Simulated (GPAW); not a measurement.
# 1T-CaBr2 monolayer: dipole along the normal against field, fitted and tested on a withheld row

System: 1T-CaBr2 monolayer, 2 Br and 1 Ca in the cell. Cell as run: a = 4.298, b = 4.298, c = 19.123 Å, angles 90.0, 90.0, 120.0°, 3 atoms. From the study “1T-CaBr2 monolayer in an electric field”.

Method: GPAW, PAW setups; layer in a repeated cell with vacuum, relaxation of atoms and in-plane cell; induced dipole against applied field (GPAW 26.7.0). Settings shared by all rows: cutoff 400 eV. The levels nearest the Fermi level on the mesh lie 5.04 eV apart, so the slab is gapped there: the smearing puts the Fermi level inside the gap, and from either face the ionisation energy is the work function plus 2.6 eV. Both are Kohn-Sham levels on the mesh, and semilocal gaps are too small, so the affinity tends to come out too large and the ionisation energy too small. The layer's cell and atoms come from the relaxation; spin-orbit coupling and temperature are left out.

The table, with one value held back:

```csv
field (V/Å),dipole along the normal (e·Å)
-0.2,-0.0744
-0.1,-0.0372
-0.05,-0.0186
0,?
0.05,0.0186
0.1,0.0372
0.2,0.0744
0.3,0.1116
```

Q: What dipole along the normal should the row at field = 0 V/Å hold? Fit a suitable law to the other rows.

**Law.** In a weak field the induced dipole is proportional to the field, so the points should lie on a straight line whose intercept is the permanent dipole. In symbols, p = c0 + c1 F, with dipole along the normal in e·Å.

**Fit.** Least squares on 7 rows: the means are 0.0428571 for F and 0.0159429 for the value; the sums about the means are Sxx = 0.182143 and Sxy = 0.0677571. So c1 = Sxy/Sxx = 0.372 and c0 = 0.0159429 − c1 × 0.0428571 = 0.

```
field (V/Å)  computed       fit  computed − fit
       -0.2   -0.0744  -0.07440         0.00000
       -0.1   -0.0372  -0.03720         0.00000
      -0.05   -0.0186  -0.01860         0.00000
       0.05    0.0186   0.01860         0.00000
        0.1    0.0372   0.03720         0.00000
        0.2    0.0744   0.07440         0.00000
        0.3    0.1116   0.11160         0.00000
```

The slope, 0.372 e Å²/V, is the response of the cell; times 14.40 eV Å it is a polarisability volume α of 5.36 Å³. Over the cell's area of 16 Å², 4πα/A = 4.21 Å, which in a slab model is d (1 − 1/ε).

**Prediction.** At field = 0 V/Å the law predicts 0.00000 e·Å. The computed value is 0.0004 e·Å, 0.00040 above the prediction. The row lies between fitted rows, so this is an interpolation.

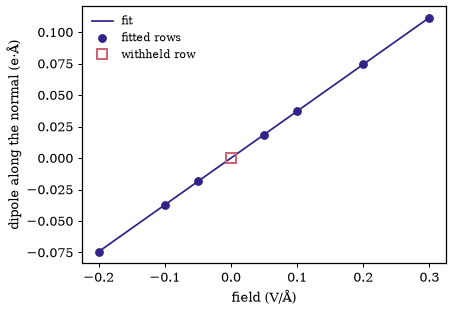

The rows, the fitted law and the withheld row.

Wall times in the study that this comes from, which may hold more runs than are used here (GPAW, whole script, PBE, CaBr2, 3 atoms, k-mesh 9×9, cutoff 400 eV): 8 runs, 20 to 43 s each, on 1 thread of Intel Xeon Platinum 8488C (Sapphire Rapids), shared host.

[Logs are printed without paths, hosts, clocks, repeated set-up lines and the standing remarks that a program may print on its own settings, such as how far it seeks lower states.]

[Hosts, paths, dates, database ids (printed as entryN), source tags and the programs' standing remarks are cut or masked in the printed files.]
